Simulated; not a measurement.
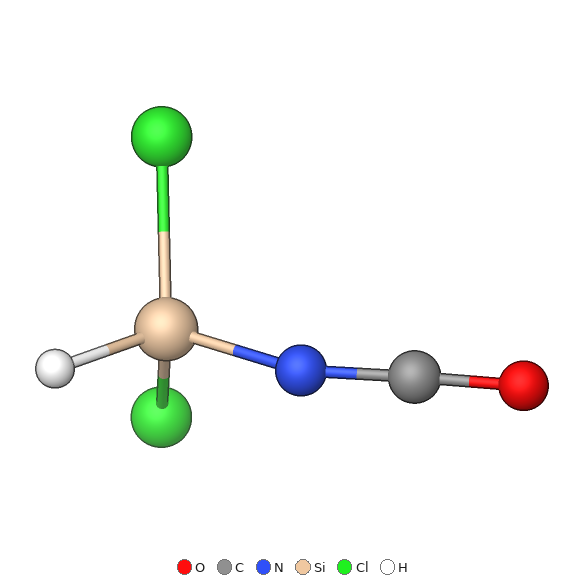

The picture shows the input geometry.

Input:

```yaml
crystal:
  periodic: [false, false, false]
  atoms:
    - {symbol: O, position_ang: [-0.112585, -1.000181, -2.829508]}
    - {symbol: C, position_ang: [-0.104006, -0.806653, -1.686829]}
    - {symbol: N, position_ang: [-0.106431, -0.663201, -0.496092]}
    - {symbol: Si, position_ang: [0.034826, 0.243138, 0.923518]}
    - {symbol: Cl, position_ang: [1.883255, 1.085360, 1.018806]}
    - {symbol: Cl, position_ang: [-1.373216, 1.710111, 0.943808]}
    - {symbol: H, position_ang: [-0.160643, -0.636574, 2.080599]}
basis:
  gaussian: {orbitals: def2-SVP}
hamiltonian: {xc: {name: PBE}}
md: {timestep: 0.5 fs, n_steps: 50, ensemble: nve, temperature: 300, initial_velocities: maxwell_boltzmann, seed: 521}
```

It was started with:

```sh
dft run in.yaml --threads 4 --pin off --events-out ev --progress --plain --max-ram 10444MiB
```

What the program printed (its end):

```
mean field -37483.87337297 eV, -1377.5069389749 hartree, gradient 1.7e-5 eV, S^2 0.000000; 1 other end points of the search recorded, 0 dependent functions left out
the calculation of the forces begins
reference -37483.87340082 eV, -1377.5069399981 hartree; 35, 35 occupied and 66, 66 virtual orbitals, 1117 factors
md step    50: t =    25.00 fs  T =   223.5 K  F+E_penalty+E_count = -37483.87337297 eV  E_kin = 0.144436 eV  conserved = -37483.72893737 eV  (29 SCF iters)
Total energy: -37483.87340082 eV, -1377.5069399981 hartree
Atom 0 at    -0.015253    -0.973652    -2.889642 Å, force     0.078784    -0.138244    -0.090284 eV/Å
Atom 1 at    -0.089871    -0.864042    -1.721874 Å, force    -0.245970     0.292712     0.959971 eV/Å
Atom 2 at    -0.231201    -0.791832    -0.500546 Å, force     0.447336     0.675264     0.285573 eV/Å
Atom 3 at     0.005402     0.209776     0.954103 Å, force     0.080450    -0.314921    -0.386558 eV/Å
Atom 4 at     1.920189     1.119731     0.990983 Å, force    -0.767578    -0.550860    -0.067993 eV/Å
Atom 5 at    -1.384218     1.761027     0.985107 Å, force     0.170871    -0.289178    -0.081496 eV/Å
Atom 6 at    -0.232312    -0.656287     2.188420 Å, force     0.236107     0.325228    -0.619214 eV/Å
Dipole moment:    -0.020692    -0.115959     0.221134 e Å
```

The calculation finished and met its thresholds.

The run behind this (7 atoms in its input) took 29 s on 4 threads of Intel Xeon Platinum 8488C. The host was shared with other jobs. The program was a development build.
